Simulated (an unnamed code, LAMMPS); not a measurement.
# Ni53Al47 (at. %) with crystalline order left by the classical run (60 atoms): cost and accuracy of settings, part 3 of 3

One fixed geometry of Ni53Al47 (at. %) with crystalline order left by the classical run (60 atoms) is solved on a ladder of settings. A setting counts as converged where the r.m.s. difference of forces stays under 1 % of the r.m.s. force.

unnamed code; Kohn-Sham DFT, PBE, PAW (set soft_2), plane waves.

The cell: 32 Ni and 28 Al. The quench rate of 5 K/ps is many orders above laboratory rates. The starting topology of bonds comes from the classical model.

So far. Step 6 (Γ point alone): Forces differ from the reference by 112 meV/Å r.m.s., 40 % of their size, far over a tolerance of 1 %; the energy by +80 meV/atom and the pressure by +0.30 GPa. The setting is coarser than the default on purpose. Step 7 (RPW86 exchange with PBE correlation+rVV10): Forces differ from the reference by 35 meV/Å r.m.s., 12 % of their size; the pressure by +0.89 GPa.

## (8) Support functions low

With localised support functions most steps grow linearly with size, though the diagonalisation grows faster unless the density matrix is cut; this run measures error and cost at this size. The level low gives here a grid of 48×48×48 points and a radius of 3.63 Å.

This step: Kohn-Sham DFT, PBE, PAW (set soft_2), localised support functions (low) (unnamed code).

Input file input.yaml:

```yaml
crystal:
  lattice:
    - [9.16945, 0.0, 0.0]
    - [0.0, 9.16945, 0.0]
    - [0.0, 0.0, 9.16945]
  atoms:
    [... the 60 atom lines of step 3 ...]
magnetization:
  spin_polarized: true
kpoints:
  mp_grid: { grid: [2, 2, 2] }
hamiltonian:
  xc: pbe
scf:
  occupations: { method: methfessel_paxton, width: 0.15 }
  eigensolver: { kind: { support_functions: { accuracy: low } } }
  max_iter: 150
  lower_state_search: "off"
output:
  forces: true
  stress: true
```

On the command line:

```console
dft run input.yaml --threads 8 --pin off --max-ram 15872MiB --backend cpu --events-out ev --progress --plain --runs-dir out
```

Numbers of over 12 decimals in the logs are rounded to 6 here.

Output:

```text
Warning: scf.eigensolver.kind.support_functions: disabling space-group detection — the functions' gradient is summed over unrotated k-points, so no spatial operation reduces the k-mesh or symmetrises the density; time reversal is kept, so that k and −k are solved as one point where they differ and the mesh holds both, and exact exchange and, on two spinor components, a DFT+U term hold to it where the run has them: [...]
settings of this run that can trade accuracy for cost: scf.eigensolver.kind.support_functions; scf.eigensolver.kind.support_functions.accuracy: low [...]
no check for spin states of lower energy is made in this run (scf.lower_state_search: off)
[...]
Crystal: 60 atoms, lattice volume = 770.956 Å³
Basis set: ecut = 420 eV, 15155 PW (Γ), exchange–correlation on 128×128×128 points (8 copies of the dense FFT grid, shifted against one another)
Bands: 408, of which v1, the nominal top of the filled ones, is band 330 counted from 1 (329 counted from 0)
Symmetry: 1 space group operations
k-points: 8
[...]
Starting moments: Σ|m| = 19.2 μB on 32 of 60 sites
Other spin states: not tried
[...]
Eigensolver: Support functions (low, 48×48×48 points, laid for a spacing of at most 0.228497 Å, radius 3.627956 Å, 1 species' potentials softened for the grid, 2 wholly corrected for its errors in the mean over positions, 2 with the egg-box correction, energy correction by stochastic trace)
[...]
SCF iter   1: F=—  HF=-201939.368025 eV  |F-HF|=—  |Δ(HF+E_count)|=         —  Δρ=1.14e-1 (↑3.56e-2 ↓1.14e-1)  dr2=1.66e2  dr2_m=1.21e1  M=3.820 μB ∫|m|=4.744 μB  β_m=0.30  ethr=1.00e-1
[...]
SCF iter   2: F=—  HF=-201953.712746 eV  |F-HF|=—  |Δ(HF+E_count)|=    1.43e1  S|Δr|=    0.00e0  Δρ=5.18e-2 (↑5.18e-2 ↓2.21e-2)  dr2=2.17e1  dr2_m=3.73e0  M=5.481 μB ∫|m|=6.856 μB  β_m=0.30  ethr=2.51e-2
[...]
SCF iter   8: F=—  HF=-201946.099822 eV  |F-HF|=—  |Δ(HF+E_count)|=   5.00e-2  S|Δr|=    0.00e0  Δρ=1.25e-2 (↑1.25e-2 ↓2.85e-3)  dr2=8.38e-1  dr2_m=3.50e-1  M=2.247 μB ∫|m|=3.085 μB  β_m=0.61  ethr=1.79e-4
[...]
SCF iter  10: F=—  HF=-201946.095428 eV  |F-HF|=—  |Δ(HF+E_count)|=   1.16e-2  S|Δr|=    0.00e0  Δρ=4.59e-3 (↑4.59e-3 ↓4.07e-3)  dr2=5.58e-1  dr2_m=1.22e-2  M=1.587 μB ∫|m|=2.261 μB  β_m=1.20  ethr=2.53e-5  κ⁻¹=3.3e-1(r=2)
[...]
SCF iter  33: F=—  HF=-201946.173854 eV  |F-HF|=—  |Δ(HF+E_count)|=   7.38e-4  S|Δr|=    0.00e0  Δρ=2.20e-5 (↑1.25e-5 ↓2.20e-5)  dr2=3.43e-6  dr2_m=6.11e-7  M=0.014 μB ∫|m|=0.020 μB  β_m=1.20  ethr=4.10e-10  κ⁻¹=4.8e-4(r=8)
SCF iter  34: F=-201946.174556 eV  HF=-201946.174555 eV  |F-HF|=1.26e-6  |Δ(HF+E_count)|=   7.01e-4  S|Δr|=    0.00e0  Δρ=9.08e-6 (↑7.08e-6 ↓9.08e-6)  dr2=1.19e-6  dr2_m=5.85e-8  M=0.007 μB ∫|m|=0.011 μB  ethr=4.10e-10
SCF 1 converged in 34 iterations: F = -201946.213649 eV  dr2 = 1.19e-6
[...]
SCF converged after 34 iterations
Magnetization: 0.0068 μB (330.0034 up, 329.9966 down)
Absolute magnetization: 0.0108 μB (∫|ρ↑−ρ↓|, with the PAW one-centre terms)
[...]
Per-site moments (μB) at R_I (Å): [(0.000431216, 1.011458), (0.000138401, 1.023499), (0.000100287, 1.014329), (0.000129941, 1.015743), (-0.000101239, [...]
Free energy (F): -201946.213649 eV
[...]
Internal energy: -201946.212360 eV  (E = F + TS)
E sigma→0 (E₀):  -201946.213326 eV
Entropy (-TS):   -0.001289 eV (-0.021 meV/atom)
Fermi energy:    12.806409 eV
[...]
Σ components = -201946.213649   (vs F -201946.213649, Δ=0.00e0)
--- Forces (eV/Å), atoms counted from 1 ---
  atom   1  Ni     0.47601215    -0.38391662     0.10754242
  atom   2  Ni    -0.25423066    -0.05077295     0.00214492
  atom   3  Ni     0.23337329    -0.28086537     0.43007783
  atom   4  Ni     0.26030932     0.22645331    -0.15946791
[...]
atom  60  Al    -0.28996012     0.20972914    -0.67612867
  max |Σ_I F_I| component: 5.51e-3 eV/Å
--- Stress (GPa, compression-positive) ---
       -7.393169      -1.552127       3.630959
       -1.552127      -1.198112       1.187904
        3.630959       1.187905      -3.101190
  P = ⅓ Tr σ = -3.8975 GPa (-38.975 kbar)
--- Band table (eV; the first three rows and the last of 16) ---
[...]
guard bands above this table: 69 of the run's 408 bands (output.publish_guard_bands: true publishes all)
[...]
```

Wall time 6.1 min (8 threads of Arm Neoverse V1, shared host); peak memory 2.8 GiB.

The program notes that the band table was not solved further than the SCF left it and it switched symmetry off.

Keys that differ from the reference: support_functions.accuracy = "low" and scf.max_iter = 150.

Forces differ from the reference by 0.41 meV/Å r.m.s., 0.14 % of their size, well within a tolerance of 1 %; the energy by -1.6 meV/atom.

## (9) All settings compared

Each row is set against the plane-wave reference (Kohn-Sham DFT, PBE, PAW (set soft_2), plane waves; r.m.s. force component 0.283 eV/Å). Energies are set beside the reference only for runs with its functional, potentials and electron count. The program adds a Pulay correction for the finite basis to its stress, so pressure follows the cutoff otherwise than in a code without one. Times are for 8 threads of Arm Neoverse V1, shared host. The reference's time includes the DOS, ELF and grids, which some other runs skip.

```
                                      run  Δ force, r.m.s. (meV/Å)  share of r.m.s. force (%)  Δ energy (meV/atom)  Δ pressure (GPa)  cycles     time  host memory (GiB)
                                reference                        -                          -                    -                 -      43  5.7 min                 11
                            cutoff 600 eV                    0.236                     0.0834                -1.22           -0.0055      44  9.5 min                 12
                            cutoff 200 eV                      321                        114                 8125             -6.82      33     98 s                4.3
                            Γ point alone                      112                       39.5                 79.9             0.303      40     38 s                2.0
rPW86 exchange with PBE correlation+rVV10                     35.3                       12.5                    -             0.888      39  4.8 min                 11
                    support functions low                    0.408                      0.144                -1.59            0.0025      34  6.1 min                2.8
```

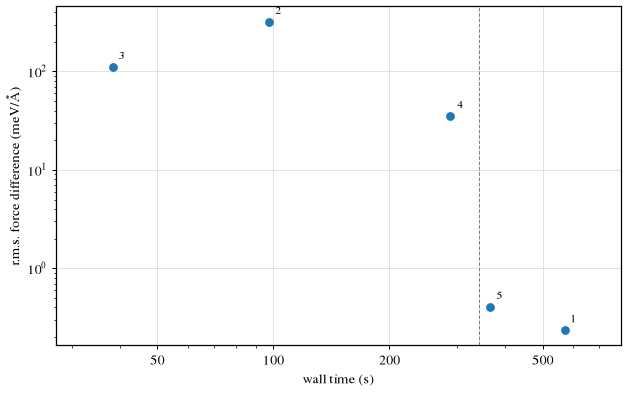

Force difference from the reference against wall time; the dashed line marks the reference's time. Points: 1 cutoff 600 eV; 2 cutoff 200 eV; 3 Γ point alone; 4 rPW86 exchange with PBE correlation+rVV10; 5 support functions low.

## (10) The reference in detail

The comparisons rest on this run, so its electronic structure is set out here.

Neighbours are counted within 3.12 Å (Ni-Ni), 3.12 Å (Ni-Al), 3.12 Å (Al-Al).

Length of the force by element and coordination:

```
element  coordination  atoms  mean length of the force (eV/Å)  spread   least   most
     Al           all     28                            0.456   0.172  0.0956  0.880
     Al            10      2                            0.453  0.0313   0.421  0.484
     Al            11      7                            0.443   0.153  0.0956  0.582
     Al            12     18                            0.466   0.191  0.0984  0.880
     Al            13      1                            0.389       0   0.389  0.389
     Ni           all     32                            0.446   0.206   0.101  0.851
     Ni            10      1                            0.380       0   0.380  0.380
     Ni            11     12                            0.437   0.245   0.101  0.851
     Ni            12     19                            0.456   0.182   0.157  0.815
```

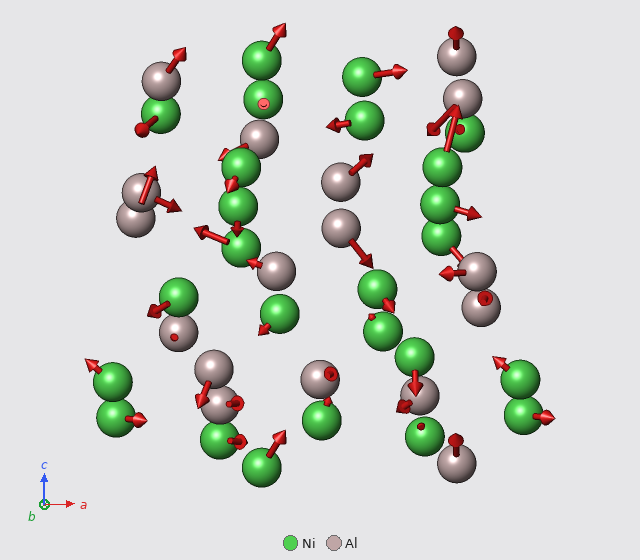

Forces as arrows; the longest in the cell is 0.880 eV/Å. Drawn is a slice 6 Å thick, seen along the normal of the ac plane.

States in the cell by windows of 1 eV, zero at the Fermi level; the larger projections on atomic orbitals stand beside the total:

```
from (eV)  to (eV)  total up  total down   Ni d  Al p  Al s  Ni s
      -10       -9       2.5         2.5    0.0   1.4   2.1   1.5
       -9       -8       5.0         5.0    0.2   3.9   3.8   2.0
       -8       -7       3.5         3.5    0.3   3.0   2.4   1.2
       -7       -6       7.7         7.7    1.4   6.9   4.8   2.2
       -6       -5       8.2         8.2    3.1   7.1   4.0   2.2
       -5       -4       9.9         9.9    6.9   7.4   2.9   2.3
       -4       -3      24.0        24.0   29.5  12.2   2.3   3.2
       -3       -2      52.8        52.8   89.5  10.8   1.3   1.8
       -2       -1      58.8        58.8  107.9   5.9   0.9   1.1
       -1        0      29.8        29.8   48.8   6.9   1.4   1.3
        0        1      11.9        11.9   11.7   7.5   1.9   1.6
        1        2       7.7         7.7    4.3   6.2   1.9   1.5
        2        3      11.6        11.6    4.5   8.3   4.2   3.5
        3        4      11.9        11.9    3.3   8.6   4.3   3.8
        4        5       9.7         9.7    1.9   7.2   3.0   3.2
```

The curve was stored every 0.100 eV, coarse against its broadening of 0.08 eV, so these counts are rough.

Between -26 and -10 eV lie 2 more states.

The stored curve holds about 406 of the 660 electrons; the rest, give or take the few that broadening carries across the Fermi level, lie in deeper levels below its range.

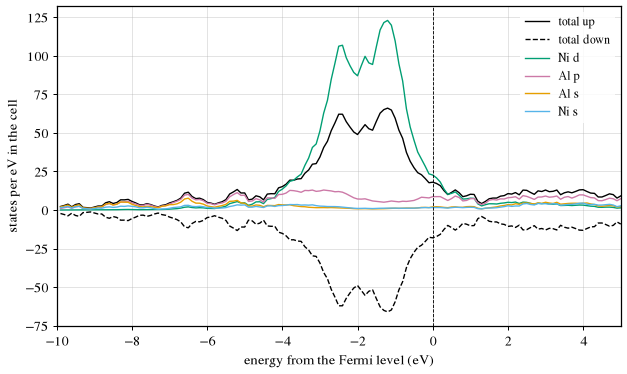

Total and projected density of states, with the broadening of the input. Down spins are drawn downwards.

The levels nearest the highest filled one (over half full), pooled over k-points and spins:

```
level less the highest filled one (eV)  occupation
                               -0.0225       0.677
                               -0.0225       0.677
                                -0.017       0.648
                                -0.017       0.648
                                     0       0.555
                                     0       0.555
                                0.0104       0.496
                                0.0104       0.496
                                0.0219       0.431
                                0.0219       0.431
                                0.0236       0.422
                                0.0236       0.422
```

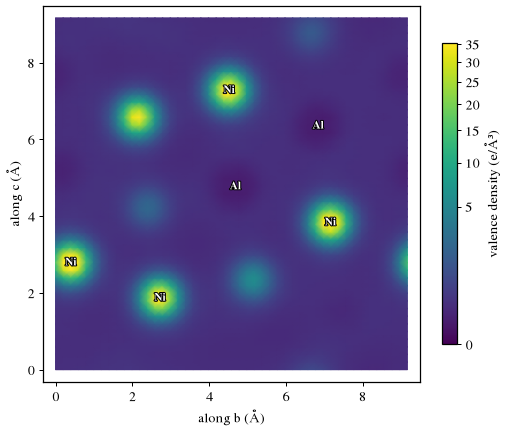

Valence density in the bc plane at fractional x = 0.819, with atoms of Ni and Al within 0.2 Å of it. It is the smooth field of the valence electrons, not physical close to the nuclei. The map starts off the cell's origin, so that atoms lie inside it. The colour scale is stretched toward low values.

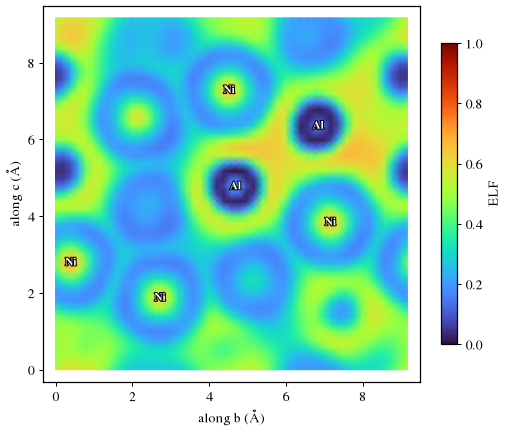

ELF in the bc plane at fractional x = 0.819, with atoms of Ni and Al within 0.2 Å of it. It is the smooth field of the valence electrons, not physical close to the nuclei. The map starts off the cell's origin, so that atoms lie inside it.

Within 0.4 eV of the Fermi level the largest share is Ni d (65 % of the projected weight).

## (11) Local order

These statistics describe the geometry on which the runs were made.

Density 5.67 g/cm³, 12.85 Å³ an atom.

g(r), total and by pair (bins of 0.2 Å):

```
r (Å)  total  Ni-Ni  Ni-Al  Al-Al
 2.30   0.03   0.11   0.00   0.00
 2.50   4.93   3.56   7.31   1.31
 2.70   2.75   2.56   2.83   2.81
 2.90   0.86   0.72   0.41   2.06
 3.10   0.16   0.19   0.11   0.24
 3.30   0.30   0.45   0.07   0.65
 3.50   0.54   0.72   0.36   0.70
 3.70   0.80   1.02   0.67   0.81
 3.90   0.59   0.79   0.36   0.87
 4.10   0.42   0.56   0.28   0.56
 4.30   1.14   1.22   0.97   1.43
 4.50   2.11   2.04   2.29   1.77
```

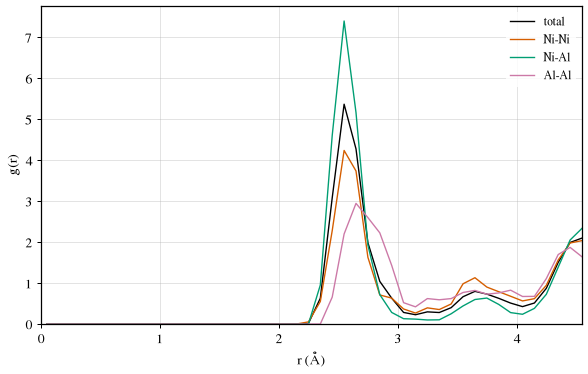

Pair distribution functions, lightly smoothed.

Neighbours by pair of elements; one cutoff, the widest of the pairs' first minima of g(r), serves all pairs of this metal:

```
pair A-B  cutoff (Å)  bonds  mean length (Å)  spread (Å)  shortest (Å)  B about A  A about B
   Ni-Ni        3.12     82             2.63       0.142          2.39       5.12       5.12
   Ni-Al        3.12    206             2.59       0.109          2.43       6.44       7.36
   Al-Al        3.12     60             2.74       0.136          2.52       4.29       4.29
```

How many atoms have how many bonded neighbours:

```
element  mean  10  11  12  13
     Al  11.6   2   7  18   1
     Ni  11.6   1  12  19   0
```

For some of the pairs, g(r) has its first main peak near 2.6 Å (Ni-Ni), 2.5 Å (Ni-Al) and 2.7 Å (Al-Al). By these cutoffs 64 % of Al atoms have 12 and 59 % of Ni atoms have 12 bonded neighbours.

Local excerpt of 12 atoms (numbers count through the whole input) about Al40, picked at random; x, y, z are measured from there.

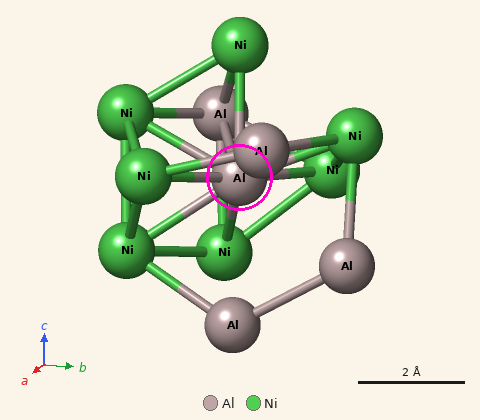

The atoms of the table, within 2.9 Å (arrows a, b, c point along x, y, z); some may hide others; the central atom is ringed.

```
atom      x      y      z  distance (Å)  bonds     Fx     Fy  Fz (eV/Å)
Al40   0.00   0.00   0.00          0.00     11  -0.11  -0.39      -0.01
Ni26   2.13  -1.23   0.50          2.51     11  -0.07  -0.01       0.09
Ni30  -0.02   2.30   1.02          2.51     11  -0.05  -0.01      -0.19
Ni21  -2.23   1.13  -0.35          2.52     11  -0.04  -0.28       0.63
Ni32  -1.00  -0.31   2.33          2.55     11  -0.51   0.35       0.19
Ni29   0.70  -2.03  -1.43          2.57     12   0.05  -0.03       0.15
 Ni9  -0.27  -2.36   1.01          2.58     12  -0.17  -0.07      -0.16
Ni13  -1.51  -0.80  -1.95          2.59     12   0.30   0.34      -0.06
Al46  -2.46  -1.18   0.50          2.78     12  -0.02   0.09      -0.03
Al50   1.09   0.22  -2.60          2.83     12   0.46  -0.39      -0.05
Al38   2.25   1.17   1.25          2.83     11  -0.06  -0.01       0.08
Al53   0.91   2.45  -1.29          2.91     11   0.13   0.01       0.45
```

The column of bonds counts only the pairs Ni-Ni within 3.12 Å, Ni-Al within 3.12 Å, Al-Al within 3.12 Å; other neighbours, such as metal atoms beside each other in a compound, aren't counted, and periodic images can show an atom twice.

## (12) Outcome

```yaml
free_energy_per_atom: -3365.7686 eV/atom
pressure: -3.9 GPa
r_m_s_force_component: 0.2827 eV/Å
wall_time_of_the_6_dft_runs: 28 min
```

What this shows: Tightening the reference moves its forces by 0.083 % with a cutoff of 600 eV, within the tolerance. No finished run tests a denser k-mesh on its own, so convergence there is open, and in a cell without a clear gap sampling can be the largest error. Of the other numerical variants, support functions low (0.14 %) stays within 1 % of the reference; Γ point alone (40 %) and cutoff 200 eV (114 %) lie over 1 %. The change to rPW86 exchange with PBE correlation+rVV10 moves the forces by 35 meV/Å r.m.s. (12 %). Differences between support functions and plane waves include what basis error the plane-wave run still has.

62 levels are partly filled, by over 2 % (on the run's k-points), as in a metal. By these cutoffs 64 % of Al atoms have 12 and 59 % of Ni atoms have 12 bonded neighbours.

Caveats: In the spin-polarised runs the search for a state of lower energy was switched off. The geometry was minimised with a classical potential after classical dynamics and isn't relaxed at this level: its force components are 0.28 eV/Å r.m.s. The run was spin polarised, started with 32 parallel moments, ending at 0.0 μB in the cell; the starting moments vanished. The stress is far from hydrostatic: its diagonal is -7.4, -1.2, -3.1 GPa, compression counted positive. The pressure of -3.9 GPa belongs to a cell and atoms that aren't relaxed at this level.

[Logs are printed without paths, hosts, clocks, repeated set-up lines and the standing remarks that a program may print on its own settings, such as how far it seeks lower states.]

[Hosts, paths, dates, database ids (printed as entryN), source tags and the programs' standing remarks are cut or masked in the printed files.]
